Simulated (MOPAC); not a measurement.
**Geometry relaxation, with input and output: C$_{6}$H$_{4}$F$_{2}$ (part 1 of 2)**

C$_{6}$H$_{4}$F$_{2}$, SMILES Fc1cccc(F)c1, computed with PM6-D3H4, closed shell, dispersion D3H4 (MOPAC 23.2.5).

The atoms were displaced at random from an optimised geometry.

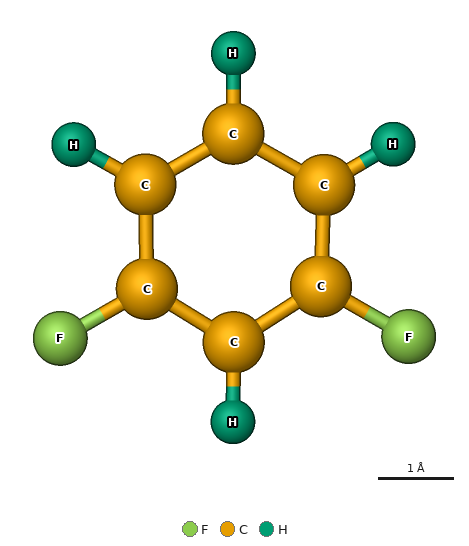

*The structure as given in the input (ball-and-stick view, seen on its broad side).*

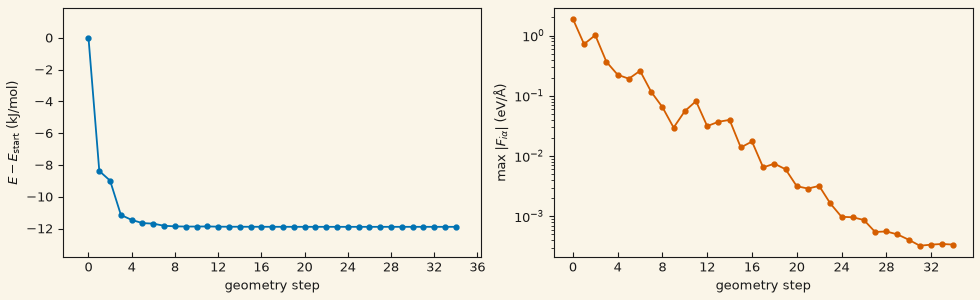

*Progress of the relaxation, step by step (steps are counted from 0).*

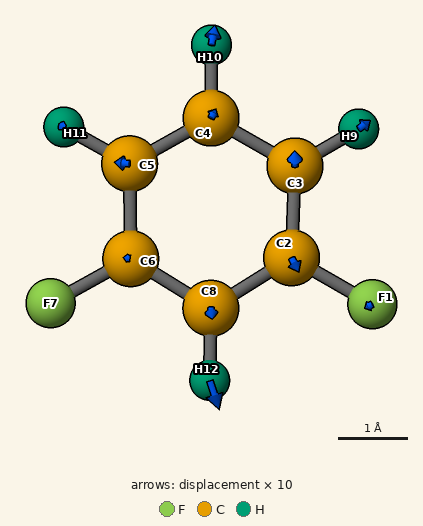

*The starting structure with the displacements as blue arrows, magnified 10 times (ball-and-stick view, seen at a tilt). The two geometries are laid on each other by the best rigid fit.*

H12 moves most after the best rigid fit: 0.047 Å. Largest moves by element: H 0.047 Å, C 0.028 Å, F 0.015 Å. Among the contacts that change: C2–C3 1.356 → 1.399 Å, C4–C5 1.366 → 1.399 Å, F1–C2 1.362 → 1.332 Å, C8–H12 1.065 → 1.089 Å. Over 34 geometry steps the energy falls by 11.9 kJ/mol. Largest force component: 1.9 eV/Å at the start, 0.00034 eV/Å at the end. (Atoms are counted from 1 in the order of the input.)

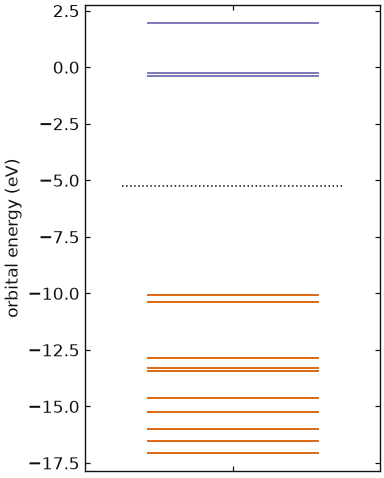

*Orbital energies near the frontier; the dotted line parts filled from empty levels, and levels within 0.02 eV of each other stand side by side.*

Highest filled −10.09 eV, lowest empty −0.40 eV, 9.69 eV apart.

The input that produced these results follows, with the program's output.

Input file (run.mop):
```
PM6-D3H4 CYCLES=300 GRADIENTS EF GNORM=0.01 BONDS DISP AUX(PRECISION=6) THREADS=1
C6H4F2 charge 0
Fc1cccc(F)c1
F 0.636259 1 -1.610939 1 2.070652 1
C 0.326809 1 -0.798174 1 1.023102 1
C 1.302950 1 0.002192 1 0.528265 1
C 0.966546 1 0.862921 1 -0.535039 1
C -0.293798 1 0.859794 1 -1.061298 1
C -1.248170 1 -0.006752 1 -0.523074 1
F -2.481758 1 -0.008810 1 -1.046414 1
C -0.970170 1 -0.855472 1 0.521999 1
H 2.290878 1 0.035034 1 0.953588 1
H 1.714445 1 1.520768 1 -0.940025 1
H -0.552745 1 1.505761 1 -1.916645 1
H -1.723808 1 -1.488196 1 0.929208 1
```

Command:
```bash
mopac run.mop
```

Log:
```
MOPAC v23.2.5
PM6-D3H4 CALCULATION RESULTS

 *  PM6-D3H4   - CORRECT DISPERSION AND HYDROGEN BOND TERMS USING THE D3H4 METHOD
 *  EF         - USE EF ROUTINE FOR MINIMUM SEARCH
 *  THREADS=1  - MULTI-THREADING NOT USED
 *  CYCLES=    - DO A MAXIMUM OF 300 STEPS
 *  GNORM      - EXIT WHEN GRADIENT NORM DROPS BELOW 0.010
 *  AUX        - OUTPUT AUXILIARY INFORMATION
 *  GRADIENTS  - ALL GRADIENTS TO BE PRINTED
 *  DISP       - PRINT DISPERSION AND HYDROGEN BOND ENERGIES
 *  BONDS      - FINAL BOND-ORDER MATRIX TO BE PRINTED
PM6-D3H4 CYCLES=300 GRADIENTS EF GNORM=0.01 BONDS DISP AUX(PRECISION=6) THREADS=1
 C6H4F2 charge 0
 Fc1cccc(F)c1
   ATOM   CHEMICAL          X               Y               Z
  NUMBER   SYMBOL      (ANGSTROMS)     (ANGSTROMS)     (ANGSTROMS)

     1       F          0.63625900  *  -1.61093900  *   2.07065200  *
     2       C          0.32680900  *  -0.79817400  *   1.02310200  *
     3       C          1.30295000  *   0.00219200  *   0.52826500  *
     4       C          0.96654600  *   0.86292100  *  -0.53503900  *
     5       C         -0.29379800  *   0.85979400  *  -1.06129800  *
     6       C         -1.24817000  *  -0.00675200  *  -0.52307400  *
     7       F         -2.48175800  *  -0.00881000  *  -1.04641400  *
     8       C         -0.97017000  *  -0.85547200  *   0.52199900  *
     9       H          2.29087800  *   0.03503400  *   0.95358800  *
    10       H          1.71444500  *   1.52076800  *  -0.94002500  *
    11       H         -0.55274500  *   1.50576100  *  -1.91664500  *
    12       H         -1.72380800  *  -1.48819600  *   0.92920800  *

          CARTESIAN COORDINATES

    NO.       ATOM           X           Y           Z

     1         F          0.6363     -1.6109      2.0707
     2         C          0.3268     -0.7982      1.0231
     3         C          1.3030      0.0022      0.5283
     4         C          0.9665      0.8629     -0.5350
     5         C         -0.2938      0.8598     -1.0613
     6         C         -1.2482     -0.0068     -0.5231
     7         F         -2.4818     -0.0088     -1.0464
     8         C         -0.9702     -0.8555      0.5220
     9         H          2.2909      0.0350      0.9536
    10         H          1.7144      1.5208     -0.9400
    11         H         -0.5527      1.5058     -1.9166
    12         H         -1.7238     -1.4882      0.9292

           Empirical Formula: C6 H4 F2  =    12 atoms

      MOLECULAR POINT GROUP   :   C2v

      RHF CALCULATION, NO. OF DOUBLY OCCUPIED LEVELS = 21

          Geometry optimization using EF

          DIAGONAL MATRIX USED AS START HESSIAN

 CYCLE:     1 TIME:   0.008 TIME LEFT:  2.00D  GRAD.:    95.492 HEAT: -70.76275
 CYCLE:     2 TIME:   0.004 TIME LEFT:  2.00D  GRAD.:    40.845 HEAT: -72.76580
 CYCLE:     3 TIME:   0.000 TIME LEFT:  2.00D  GRAD.:    49.700 HEAT: -72.91091
 CYCLE:     4 TIME:   0.008 TIME LEFT:  2.00D  GRAD.:    21.343 HEAT: -73.42636
 CYCLE:     5 TIME:   0.000 TIME LEFT:  2.00D  GRAD.:    15.712 HEAT: -73.50166
 CYCLE:     6 TIME:   0.004 TIME LEFT:  2.00D  GRAD.:     9.523 HEAT: -73.54938
 CYCLE:     7 TIME:   0.004 TIME LEFT:  2.00D  GRAD.:    12.237 HEAT: -73.55726
 CYCLE:     8 TIME:   0.000 TIME LEFT:  2.00D  GRAD.:     5.364 HEAT: -73.58999
 CYCLE:     9 TIME:   0.004 TIME LEFT:  2.00D  GRAD.:     2.558 HEAT: -73.59772
 CYCLE:    10 TIME:   0.004 TIME LEFT:  2.00D  GRAD.:     1.376 HEAT: -73.60134
 CYCLE:    11 TIME:   0.000 TIME LEFT:  2.00D  GRAD.:     2.817 HEAT: -73.60110
 CYCLE:    12 TIME:   0.004 TIME LEFT:  2.00D  GRAD.:     4.069 HEAT: -73.59935
 CYCLE:    13 TIME:   0.000 TIME LEFT:  2.00D  GRAD.:     1.838 HEAT: -73.60281
 CYCLE:    14 TIME:   0.004 TIME LEFT:  2.00D  GRAD.:     1.586 HEAT: -73.60386
 CYCLE:    15 TIME:   0.004 TIME LEFT:  2.00D  GRAD.:     1.684 HEAT: -73.60389
 CYCLE:    16 TIME:   0.000 TIME LEFT:  2.00D  GRAD.:     0.678 HEAT: -73.60463
 CYCLE:    17 TIME:   0.004 TIME LEFT:  2.00D  GRAD.:     0.715 HEAT: -73.60472
 CYCLE:    18 TIME:   0.000 TIME LEFT:  2.00D  GRAD.:     0.307 HEAT: -73.60493
 CYCLE:    19 TIME:   0.004 TIME LEFT:  2.00D  GRAD.:     0.340 HEAT: -73.60506
 CYCLE:    20 TIME:   0.000 TIME LEFT:  2.00D  GRAD.:     0.301 HEAT: -73.60516
 CYCLE:    21 TIME:   0.004 TIME LEFT:  2.00D  GRAD.:     0.192 HEAT: -73.60523
 CYCLE:    22 TIME:   0.004 TIME LEFT:  2.00D  GRAD.:     0.175 HEAT: -73.60530
 CYCLE:    23 TIME:   0.000 TIME LEFT:  2.00D  GRAD.:     0.139 HEAT: -73.60533
 CYCLE:    24 TIME:   0.004 TIME LEFT:  2.00D  GRAD.:     0.077 HEAT: -73.60534
 CYCLE:    25 TIME:   0.004 TIME LEFT:  2.00D  GRAD.:     0.057 HEAT: -73.60535
 CYCLE:    26 TIME:   0.000 TIME LEFT:  2.00D  GRAD.:     0.056 HEAT: -73.60535
 CYCLE:    27 TIME:   0.004 TIME LEFT:  2.00D  GRAD.:     0.040 HEAT: -73.60535
 CYCLE:    28 TIME:   0.000 TIME LEFT:  2.00D  GRAD.:     0.030 HEAT: -73.60535
 CYCLE:    29 TIME:   0.004 TIME LEFT:  2.00D  GRAD.:     0.030 HEAT: -73.60535
 CYCLE:    30 TIME:   0.000 TIME LEFT:  2.00D  GRAD.:     0.029 HEAT: -73.60535
 CYCLE:    31 TIME:   0.004 TIME LEFT:  2.00D  GRAD.:     0.020 HEAT: -73.60535
 CYCLE:    32 TIME:   0.000 TIME LEFT:  2.00D  GRAD.:     0.017 HEAT: -73.60535
 CYCLE:    33 TIME:   0.004 TIME LEFT:  2.00D  GRAD.:     0.016 HEAT: -73.60535
 CYCLE:    34 TIME:   0.004 TIME LEFT:  2.00D  GRAD.:     0.016 HEAT: -73.60535
 CYCLE:    35 TIME:   0.000 TIME LEFT:  2.00D  GRAD.:     0.016 HEAT: -73.60535

 HEAT OF FORMATION IS ESSENTIALLY STATIONARY

 -------------------------------------------------------------------------------
 PM6-D3H4 CYCLES=300 GRADIENTS EF GNORM=0.01 BONDS DISP AUX(PRECISION=6) THREADS=1
 C6H4F2 charge 0
 Fc1cccc(F)c1

     GEOMETRY OPTIMISED USING EIGENVECTOR FOLLOWING (EF).
     SCF FIELD WAS ACHIEVED

                              PM6-D3H4 CALCULATION

          FINAL HEAT OF FORMATION =        -73.60535 KCAL/MOL =    -307.96480 KJ/MOL

          TOTAL ENERGY            =     -39913.04459 KCAL/MOL = ELECTRONIC ENERGY + CORE-CORE REPULSION
          ENERGY OF ATOMS         =      39840.58204 KCAL/MOL
                              SUM =        -72.46255 KCAL/MOL
          DISPERSION ENERGY       =         -1.27677 KCAL/MOL
          H - H CORRECTION ENERGY =          0.13396 KCAL/MOL
                              SUM =        -73.60535 KCAL/MOL = FINAL HEAT OF FORMATION

          TOTAL ENERGY            =      -1730.79343 EV
          ELECTRONIC ENERGY       =      -5970.03966 EV
          CORE-CORE REPULSION     =       4239.24623 EV
          COSMO AREA              =        134.75 SQUARE ANGSTROMS
          COSMO VOLUME            =        125.51 CUBIC ANGSTROMS

          GRADIENT NORM           =          0.01613          =       0.00466 PER ATOM
          IONIZATION POTENTIAL    =         10.086654 EV
          HOMO LUMO ENERGIES (EV) =        -10.087 -0.395
          NO. OF FILLED LEVELS    =         21
          MOLECULAR WEIGHT        =        114.0944         POINT GROUP:  C2v

          MOLECULAR DIMENSIONS (Angstroms)

            Atom       Atom       Distance
            H     9    F     7     5.19987
            H    11    F     1     4.50258
            H    12    F     7     0.00164

          SCF CALCULATIONS        =         42

          WALL-CLOCK TIME         =      0.098 SECONDS
          COMPUTATION TIME        =      0.058 SECONDS

       FINAL  POINT  AND  DERIVATIVES

   PARAMETER     ATOM    TYPE            VALUE        GRADIENT
      1          1  F    CARTESIAN X     0.629686     -0.001105  KCAL/ANGSTROM
      2          1  F    CARTESIAN Y    -1.615495     -0.007809  KCAL/ANGSTROM
      3          1  F    CARTESIAN Z     2.061134     -0.006038  KCAL/ANGSTROM
      4          2  C    CARTESIAN X     0.321012     -0.001341  KCAL/ANGSTROM
      5          2  C    CARTESIAN Y    -0.815083     -0.003815  KCAL/ANGSTROM
      6          2  C    CARTESIAN Z     1.041797     -0.001148  KCAL/ANGSTROM
      7          3  C    CARTESIAN X     1.314326     -0.001371  KCAL/ANGSTROM
      8          3  C    CARTESIAN Y     0.027685      0.001868  KCAL/ANGSTROM
      9          3  C    CARTESIAN Z     0.531990      0.003204  KCAL/ANGSTROM
     10          4  C    CARTESIAN X     0.984739      0.000351  KCAL/ANGSTROM
     11          4  C    CARTESIAN Y     0.866167      0.003008  KCAL/ANGSTROM
     12          4  C    CARTESIAN Z    -0.538028      0.004958  KCAL/ANGSTROM
     13          5  C    CARTESIAN X    -0.303490     -0.000432  KCAL/ANGSTROM
     14          5  C    CARTESIAN Y     0.862666      0.003394  KCAL/ANGSTROM
     15          5  C    CARTESIAN Z    -1.083117      0.002783  KCAL/ANGSTROM
     16          6  C    CARTESIAN X    -1.253179      0.001417  KCAL/ANGSTROM
     17          6  C    CARTESIAN Y    -0.002423      0.002515  KCAL/ANGSTROM
     18          6  C    CARTESIAN Z    -0.529674     -0.000805  KCAL/ANGSTROM
     19          7  F    CARTESIAN X    -2.481709      0.001986  KCAL/ANGSTROM
     20          7  F    CARTESIAN Y    -0.009565      0.002760  KCAL/ANGSTROM
     21          7  F    CARTESIAN Z    -1.045056     -0.002759  KCAL/ANGSTROM
     22          8  C    CARTESIAN X    -0.981522     -0.000294  KCAL/ANGSTROM
     23          8  C    CARTESIAN Y    -0.862180     -0.003114  KCAL/ANGSTROM
     24          8  C    CARTESIAN Z     0.537969     -0.003789  KCAL/ANGSTROM
     25          9  H    CARTESIAN X     2.317827     -0.000569  KCAL/ANGSTROM
     26          9  H    CARTESIAN Y     0.032360      0.000933  KCAL/ANGSTROM
     27          9  H    CARTESIAN Z     0.955268      0.001670  KCAL/ANGSTROM
     28         10  H    CARTESIAN X     1.743427     -0.000015  KCAL/ANGSTROM
     29         10  H    CARTESIAN Y     1.532771      0.000779  KCAL/ANGSTROM
     30         10  H    CARTESIAN Z    -0.953441      0.002509  KCAL/ANGSTROM
     31         11  H    CARTESIAN X    -0.557992      0.000484  KCAL/ANGSTROM
     32         11  H    CARTESIAN Y     1.516424      0.000865  KCAL/ANGSTROM
     33         11  H    CARTESIAN Z    -1.916177      0.001702  KCAL/ANGSTROM
     34         12  H    CARTESIAN X    -1.738293      0.000888  KCAL/ANGSTROM
     35         12  H    CARTESIAN Y    -1.527670     -0.001386  KCAL/ANGSTROM
     36         12  H    CARTESIAN Z     0.951800     -0.002286  KCAL/ANGSTROM

   ATOM   CHEMICAL          X               Y               Z
  NUMBER   SYMBOL      (ANGSTROMS)     (ANGSTROMS)     (ANGSTROMS)

     1       F          0.62968572  *  -1.61549519  *   2.06113355  *
     2       C          0.32101220  *  -0.81508260  *   1.04179670  *
     3       C          1.31432586  *   0.02768468  *   0.53198979  *
     4       C          0.98473851  *   0.86616720  *  -0.53802758  *
     5       C         -0.30349017  *   0.86266607  *  -1.08311670  *
     6       C         -1.25317859  *  -0.00242254  *  -0.52967358  *
     7       F         -2.48170872  *  -0.00956522  *  -1.04505620  *
     8       C         -0.98152196  *  -0.86218048  *   0.53796911  *
     9       H          2.31782744  *   0.03236012  *   0.95526847  *
    10       H          1.74342730  *   1.53277137  *  -0.95344057  *
    11       H         -0.55799205  *   1.51642438  *  -1.91617669  *
    12       H         -1.73829341  *  -1.52767001  *   0.95180010  *

                             CARTESIAN COORDINATES

   1    F        0.629685724    -1.615495191     2.061133546
   2    C        0.321012195    -0.815082595     1.041796696
   3    C        1.314325863     0.027684682     0.531989792
   4    C        0.984738513     0.866167197    -0.538027580
   5    C       -0.303490169     0.862666072    -1.083116696
   6    C       -1.253178592    -0.002422538    -0.529673583
   7    F       -2.481708720    -0.009565220    -1.045056201
   8    C       -0.981521958    -0.862180477     0.537969113
   9    H        2.317827437     0.032360117     0.955268474
  10    H        1.743427302     1.532771372    -0.953440568
  11    H       -0.557992047     1.516424379    -1.916176694
  12    H       -1.738293408    -1.527670007     0.951800101

           Empirical Formula: C6 H4 F2  =    12 atoms

      MOLECULAR POINT GROUP   :   C2v

                  EIGENVALUES
 -42.17957 -42.13950 -30.53394 -26.62956 -26.24733 -22.24512 -21.97856 -18.70462
 -17.89881 -17.32228 -17.04581 -17.04169 -16.51399 -15.99819 -15.23731 -14.64751
 -13.43490 -13.31139 -12.85455 -10.38485 -10.08665  -0.39513  -0.27747   1.93846
   2.40841   2.77795   3.62983   3.65771   4.18083   4.35073   4.46060   4.85579
   5.29133   5.63612   5.73341   5.74601

              NET ATOMIC CHARGES AND DIPOLE CONTRIBUTIONS

  ATOM NO.   TYPE          CHARGE      No. of ELECS.   s-Pop       p-Pop
    1          F          -0.153114        7.1531     1.96893     5.18418
    2          C           0.294494        3.7055     1.10586     2.59964
    3          C          -0.318983        4.3190     1.10919     3.20979
    4          C           0.004085        3.9959     1.10306     2.89285
    5          C          -0.319018        4.3190     1.10917     3.20985
    6          C           0.294498        3.7055     1.10585     2.59965
    7          F          -0.153113        7.1531     1.96893     5.18418
    8          C          -0.372449        4.3724     1.11121     3.26124
    9          H           0.185334        0.8147     0.81467
   10          H           0.148944        0.8511     0.85106
   11          H           0.185335        0.8147     0.81466
   12          H           0.203985        0.7960     0.79602
 DIPOLE           X         Y         Z       TOTAL
 POINT-CHG.     1.381     1.212    -0.756     1.987
 HYBRID        -0.283    -0.248     0.155     0.407
 SUM            1.098     0.964    -0.602     1.580

          ATOMIC ORBITAL ELECTRON POPULATIONS

     Atom    s        px        py        pz
    1  F   1.96893   1.94369   1.70347   1.53702
    2  C   1.10586   0.91668   0.85658   0.82638
    3  C   1.10919   1.09007   1.05586   1.06386
    4  C   1.10306   0.99185   0.96184   0.93916
    5  C   1.10917   1.00610   1.09399   1.10975
    6  C   1.10585   0.80366   0.90783   0.88816
    7  F   1.96893   1.34653   1.97397   1.86368
    8  C   1.11121   1.06297   1.12113   1.07714
    9  H   0.81467
   10  H   0.85106
   11  H   0.81466
   12  H   0.79602

          BONDING CONTRIBUTION OF EACH M.O.

  0.1974  0.1898  1.8847  1.8810  1.8276  1.8289  1.8220  1.8651  0.9033  0.4323
  0.2365  1.7938  0.3228  1.8840  1.9912  1.3215  1.6856  1.9275  1.9253  1.8706
  1.8327 -2.0156 -2.0136 -2.0281 -2.0395 -1.9065 -2.0767 -1.9540 -1.9249 -1.9677
 -1.9176 -1.9855 -1.9546 -1.9352 -1.9555 -1.9485

            (VALENCIES)   BOND ORDERS

     1  F     (1.061)     2  C 0.982     8  C 0.027     3  C 0.026

     2  C     (3.918)     3  C 1.405     8  C 1.404     1  F 0.982     5  C 0.103

     3  C     (3.950)     4  C 1.434     2  C 1.405     9  H 0.951     6  C 0.103     1  F 0.026

     4  C     (3.960)     3  C 1.434     5  C 1.434    10  H 0.962     8  C 0.104

     5  C     (3.950)     4  C 1.434     6  C 1.405    11  H 0.951     2  C 0.103     7  F 0.026

     6  C     (3.918)     5  C 1.405     8  C 1.404     7  F 0.982     3  C 0.103

     7  F     (1.061)     6  C 0.982     8  C 0.027     5  C 0.026

     8  C     (3.936)     2  C 1.404     6  C 1.404    12  H 0.943     4  C 0.104     1  F 0.027     7  F 0.027

     9  H     (0.966)     3  C 0.951

    10  H     (0.978)     4  C 0.962

    11  H     (0.966)     5  C 0.951

    12  H     (0.958)     8  C 0.943

 *                    *
 * JOB ENDED NORMALLY *
 *                    *

 TOTAL JOB TIME:             0.10 SECONDS

 == MOPAC DONE ==
```
